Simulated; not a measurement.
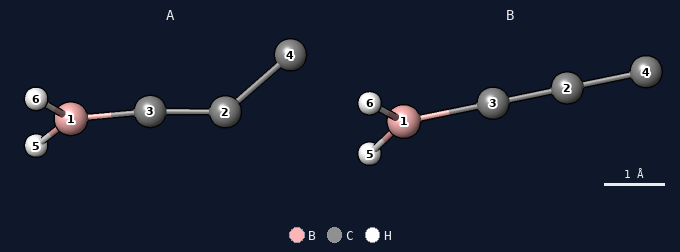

Two geometries of C$_{3}$H$_{2}$B (charge +1), drawn at one scale. One is the start of a relaxation, the other its converged end. Style: ball-and-stick. Shown from a free direction.

Theory: RKS PBE-D4/def2-SVP. Settings: force threshold 0.03 eV/Å; at most 250 steps.

Which of the two is the end point?

Structure B is the relaxed one. After 6 geometry steps the energy has fallen by 32.2 kcal/mol. Largest force component: 6.7 eV/Å at the start, 0.0036 eV/Å at the end. The largest move after the best rigid fit is that of C2, 0.44 Å. Largest moves by element: C 0.44 Å, H 0.18 Å, B 0.13 Å. Among the contacts that change: B1–C3 1.331 → 1.529 Å, C2–C4 1.501 → 1.351 Å, B1–H5 1.150 → 1.217 Å, C2–C3 1.257 → 1.269 Å. Among the angles between lasting bonds that change: C3–C2–C4 136.0° → 180.0°, B1–C3–C2 174.0° → 179.9°, H5–B1–H6 119.0° → 122.6°.

Cost: the run behind this (6 atoms in its input) took 6.5 s of wall time on 2 threads of Arm Neoverse V1. The command was `dft run in.yaml --threads 2 --pin off --events-out ev --progress --plain --max-ram 4352MiB`. The host was shared, and the program was a development build.
